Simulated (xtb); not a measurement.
# Run report: C$_{2}$H$_{8}$AsSi (charge +1), energy and gradient calculation

C$_{2}$H$_{8}$AsSi, charge +1, computed with GFN1-xTB (xtb 6.7.1).

The geometry is that of the parent species in another charge or spin state. The geometry comes from this level: GFN2-xTB.

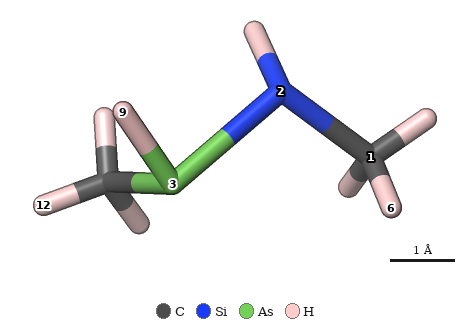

**Figure 1.** The input geometry (stick view, seen at a tilt; atoms are numbered from 1 in the order of the input). Bond lengths as drawn: As–C 1.97 Å, As–H 1.51 Å, As–Si 2.36 Å, C–H 1.09 Å, C–Si 1.91 Å and H–Si 1.49 Å.

### Input (input.xyz)
```
12

C     -1.34830000     1.68756000    -0.46905000
Si    -1.13379000     0.24688000     0.77207000
As     1.16329000    -0.00273000     1.23834000
C      1.51895000    -1.28816000    -0.21240000
H     -0.91021000     1.42731000    -1.43190000
H     -0.85005000     2.58591000    -0.11063000
H     -2.39219000     1.93129000    -0.64008000
H     -1.73574000    -0.92915000     0.08475000
H      0.88348000    -1.06959000     2.26847000
H      1.60496000    -0.75272000    -1.15924000
H      0.73442000    -2.03840000    -0.30779000
H      2.46517000    -1.79819000    -0.03254000
```

### File detailed.inp
```
$chrg 1
$spin 0
$end
```

Hardware: 1 thread of AMD EPYC (Zen 5), 192 GiB of memory available, shared host.

Command:
```bash
xtb --json --gfn 1 --grad -I detailed.inp -- input.xyz > xtb.out
```

### What the program printed
```
* xtb version 6.7.1
   ID    Z sym.   atoms
    1    6 C      1, 4
    2   14 Si     2
    3   33 As     3
    4    1 H      5-12

           -------------------------------------------------
          |                Calculation Setup                |
           -------------------------------------------------

          program call               : xtb --json --gfn 1 --grad -I detailed.inp -- input.xyz
          coordinate file            : input.xyz
          omp threads                :                     1

           -------------------------------------------------
          |                 G F N 1 - x T B                 |
           -------------------------------------------------

      * Hamiltonian:
        H0-scaling (s, p, d)           1.850000    2.250000    2.000000
        zeta-weighting                 0.000000
      * Dispersion:
        s8                             2.400000
        a1                             0.630000
        a2                             5.000000
        s9                             0.000000
      * Repulsion:
        kExp                           1.500000
        rExp                           1.000000
      * Coulomb:
        alpha                          2.000000
        third order                    atomic
        anisotropic                    false
      * Halogen bond correction:
        rad-scale                      1.300000
        damping                        0.440000

          ...................................................
          :                      SETUP                      :
          :.................................................:
          :  # basis functions                  44          :
          :  # atomic orbitals                  42          :
          :  # shells                           26          :
          :  # electrons                        24          :
          :  # halogen bonds                     0          :
          :  max. iterations                   250          :
          :  Hamiltonian                  GFN1-xTB          :
          :  restarted?                      false          :
          :  GBSA solvation                  false          :
          :  PC potential                    false          :
          :  electronic temp.          300.0000000     K    :
          :  accuracy                    1.0000000          :
          :  -> integral cutoff          0.2500000E+02      :
          :  -> integral neglect         0.1000000E-07      :
          :  -> SCF convergence          0.1000000E-05 Eh   :
          :  -> wf. convergence          0.2000000E-04 e    :
          :  Broyden damping             0.4000000          :
          :  net charge                          1          :
          :  unpaired electrons                  0          :
          ...................................................

 iter      E             dE          RMSdq      gap      omega  full diag
   1    -12.3195567 -0.123196E+02  0.692E+00    2.65       0.0  T
   2    -12.2235817  0.959750E-01  0.444E+00    1.84       1.0  T
   3    -11.2281259  0.995456E+00  0.626E+00    2.20       1.0  T
   4    -12.3389098 -0.111078E+01  0.140E+00    2.09       1.0  T
   5    -12.3822827 -0.433729E-01  0.501E-01    2.05       1.0  T
   6    -12.3906895 -0.840678E-02  0.206E-01    2.16       1.0  T
   7    -12.3907751 -0.855490E-04  0.790E-02    2.13       1.0  T
   8    -12.3908392 -0.641038E-04  0.164E-02    2.14       1.8  T
   9    -12.3908405 -0.138336E-05  0.425E-03    2.14       6.8  T
  10    -12.3908407 -0.113781E-06  0.223E-03    2.14      12.9  T
  11    -12.3908408 -0.146970E-06  0.204E-04    2.14     141.5  T
  12    -12.3908408 -0.345372E-09  0.407E-05    2.14     709.4  T
  13    -12.3908408 -0.358487E-10  0.180E-05    2.14    1605.9  T

   *** convergence criteria satisfied after 13 iterations ***

         #    Occupation            Energy/Eh            Energy/eV
      -------------------------------------------------------------
         1        2.0000           -0.9191280             -25.0107
       ...           ...                  ...                  ...
         6        2.0000           -0.6933854             -18.8680
         7        2.0000           -0.6901367             -18.7796
         8        2.0000           -0.6843472             -18.6220
         9        2.0000           -0.6524192             -17.7532
        10        2.0000           -0.6408415             -17.4382
        11        2.0000           -0.6245356             -16.9945
        12        2.0000           -0.5963361             -16.2271 (HOMO)
        13                         -0.5176335             -14.0855 (LUMO)
        14                         -0.4160536             -11.3214
        15                         -0.4041264             -10.9968
        16                         -0.3917143             -10.6591
        17                         -0.3525485              -9.5933
       ...                                ...                  ...
        42                          1.1043775              30.0516
      -------------------------------------------------------------
                  HL-Gap            0.0787026 Eh            2.1416 eV
             Fermi-level           -0.5569848 Eh          -15.1563 eV

 SCC (total)                   0 d,  0 h,  0 min,  0.008 sec
 SCC setup                      ...        0 min,  0.000 sec (  0.928%)
 Dispersion                     ...        0 min,  0.000 sec (  0.516%)
 classical contributions        ...        0 min,  0.000 sec (  0.211%)
 integral evaluation            ...        0 min,  0.002 sec ( 21.834%)
 iterations                     ...        0 min,  0.003 sec ( 35.877%)
 molecular gradient             ...        0 min,  0.003 sec ( 39.449%)
 printout                       ...        0 min,  0.000 sec (  1.063%)

         :::::::::::::::::::::::::::::::::::::::::::::::::::::
         ::                     SUMMARY                     ::
         :::::::::::::::::::::::::::::::::::::::::::::::::::::
         :: total energy             -12.262064225579 Eh    ::
         :: gradient norm              0.049582299857 Eh/a0 ::
         :: HOMO-LUMO gap              2.141606304660 eV    ::
         ::.................................................::
         :: SCC energy               -12.390840798361 Eh    ::
         :: -> electrostatic           0.092665428498 Eh    ::
         :: repulsion energy           0.133384963587 Eh    ::
         :: dispersion energy         -0.004608390805 Eh    ::
         :: halogen bond corr.         0.000000000000 Eh    ::
         :: add. restraining           0.000000000000 Eh    ::
         :: total charge               1.000000000000 e     ::
         :::::::::::::::::::::::::::::::::::::::::::::::::::::

           -------------------------------------------------
          |                Property Printout                |
           -------------------------------------------------

    * Orbital Energies and Occupations

         #    Occupation            Energy/Eh            Energy/eV
      -------------------------------------------------------------
         1        2.0000           -0.9191280             -25.0107
         2        2.0000           -0.8235632             -22.4103
         3        2.0000           -0.7865975             -21.4044
         4        2.0000           -0.7711023             -20.9828
         5        2.0000           -0.6965252             -18.9534
         6        2.0000           -0.6933854             -18.8680
         7        2.0000           -0.6901367             -18.7796
         8        2.0000           -0.6843472             -18.6220
         9        2.0000           -0.6524192             -17.7532
        10        2.0000           -0.6408415             -17.4382
        11        2.0000           -0.6245356             -16.9945
        12        2.0000           -0.5963361             -16.2271 (HOMO)
        13                         -0.5176335             -14.0855 (LUMO)
        14                         -0.4160536             -11.3214
        15                         -0.4041264             -10.9968
        16                         -0.3917143             -10.6591
        17                         -0.3525485              -9.5933
        18                         -0.3122477              -8.4967
        19                         -0.2930931              -7.9755
        20                         -0.2847909              -7.7496
        21                         -0.2727080              -7.4208
        22                         -0.2654206              -7.2225
        23                         -0.2500884              -6.8053
       ...                                ...                  ...
        42                          1.1043775              30.0516
      -------------------------------------------------------------
                  HL-Gap            0.0787026 Eh            2.1416 eV
             Fermi-level           -0.5569848 Eh          -15.1563 eV

  Mulliken/CM5 charges         n(s)   n(p)   n(d)
     1C    -0.17722 -0.28971   1.018  3.159  0.000
     2Si    0.55119  0.39091   1.507  1.360  0.582
     3As    0.12236  0.06321   1.811  2.980  0.087
     4C    -0.09857 -0.23377   1.035  3.064  0.000
     5H     0.10303  0.15751   0.897  0.000  0.000
     6H     0.09684  0.15146   0.903  0.000  0.000
     7H     0.10534  0.15964   0.895  0.000  0.000
     8H    -0.00046  0.08013   1.000  0.000  0.000
     9H     0.06958  0.13413   0.930  0.000  0.000
    10H     0.06917  0.12201   0.931  0.000  0.000
    11H     0.06595  0.11925   0.934  0.000  0.000
    12H     0.09280  0.14523   0.907  0.000  0.000

Wiberg/Mayer (AO) data.
largest (>0.10) Wiberg bond orders for each atom

 ---------------------------------------------------------------------------
     #   Z sym  total        # sym  WBO       # sym  WBO       # sym  WBO
 ---------------------------------------------------------------------------
     1   6 C    3.979 --     2 Si   1.136     7 H    0.916     6 H    0.915
                             5 H    0.900
     2  14 Si   3.513 --     1 C    1.136     3 As   1.105     8 H    0.876
     3  33 As   3.227 --     2 Si   1.105     4 C    1.008     9 H    0.912
     4   6 C    3.992 --     3 As   1.008    10 H    0.970    11 H    0.964
                            12 H    0.953
     5   1 H    0.987 --     1 C    0.900
     6   1 H    0.989 --     1 C    0.915
     7   1 H    0.984 --     1 C    0.916
     8   1 H    0.998 --     2 Si   0.876
     9   1 H    0.993 --     3 As   0.912
    10   1 H    0.995 --     4 C    0.970
    11   1 H    0.993 --     4 C    0.964
    12   1 H    0.991 --     4 C    0.953
 ---------------------------------------------------------------------------

Topologies differ in total number of bonds
Writing topology from bond orders to xtbtopo.mol

 dipole moment from electron density (au)
     X       Y       Z
  -1.1824   0.1383   1.2374  total (Debye):    4.364

           -------------------------------------------------
          | TOTAL ENERGY              -12.262064225579 Eh   |
          | GRADIENT NORM               0.049582299857 Eh/α |
          | HOMO-LUMO GAP               2.141606304660 eV   |
           -------------------------------------------------

------------------------------------------------------------------------
------------------------------------------------------------------------
 total:
 *  cpu-time:     0 d,  0 h,  0 min,  0.014 sec
 * ratio c/w:     1.000 speedup
 SCF:
 *  cpu-time:     0 d,  0 h,  0 min,  0.008 sec
 * ratio c/w:     1.000 speedup
```

### Standard error
```
normal termination of xtb
```

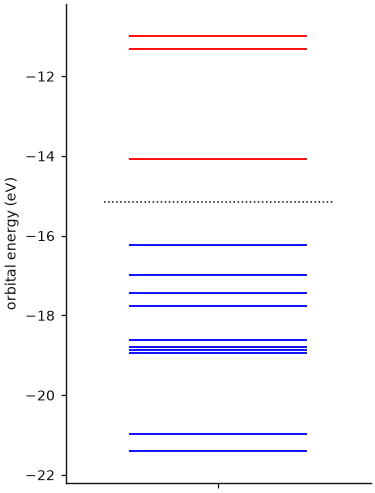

**Figure 2.** Orbital energies near the frontier; the dotted line parts filled from empty levels, and levels within 0.02 eV of each other stand side by side. Highest filled −16.23 eV, lowest empty −14.09 eV, 2.14 eV apart.

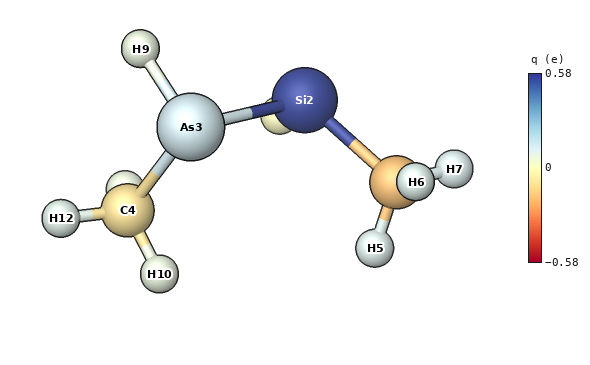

**Figure 3.** Mulliken charges, as the colour of each atom (ball-and-stick view, seen at a tilt; atoms are numbered from 1 in the order of the input). By element: C −0.18 to −0.10, Si +0.55, As +0.12 and H 0.00 to +0.11 e.

### Summary

- outcome: converged
- electrons treated: 24
- total energy: −12.262064 hartree
- dispersion energy: −0.004608 hartree
- basis functions: 44
- largest force: 1.869 eV/Å
- HOMO: −16.23 eV
- LUMO: −14.09 eV
- peak memory: 0.07 GiB
